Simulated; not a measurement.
# Neighbours in LuBi, shell by shell

LuBi in the cubic space group Pm3̄m, with a = 3.841 Å. This is the relaxed structure, by PBE.

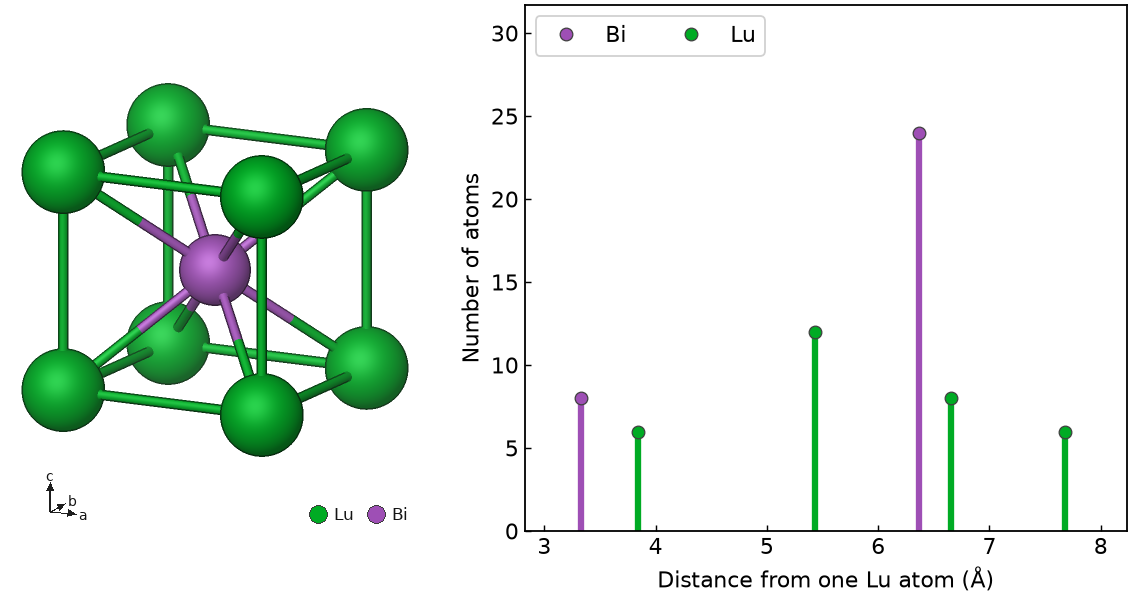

Counting outward from one Lu, the atoms come in shells: 8 Bi at 3.33 Å, 6 Lu at 3.84 Å, 12 Lu at 5.43 Å and 24 Bi at 6.37 Å. A pair distribution function has its peaks at these distances, each broadened by the atoms' motion. The nearest other Lu atoms lie 3.84 Å away, 1.15 times as far as the first shell.

| distance (Å) | element | atoms |
| --- | --- | --- |
| 3.327 | Bi | 8 |
| 3.841 | Lu | 6 |
| 5.432 | Lu | 12 |
| 6.370 | Bi | 24 |
| 6.653 | Lu | 8 |
| 7.683 | Lu | 6 |

This arrangement was built for the calculation; it isn't taken from a measured crystal.

The run (cell relaxation, PBE, LuBi, 2 atoms, k-mesh 12×12×12, cutoff 420 eV) took 16 s on 2 threads of Arm Neoverse V2, shared host.
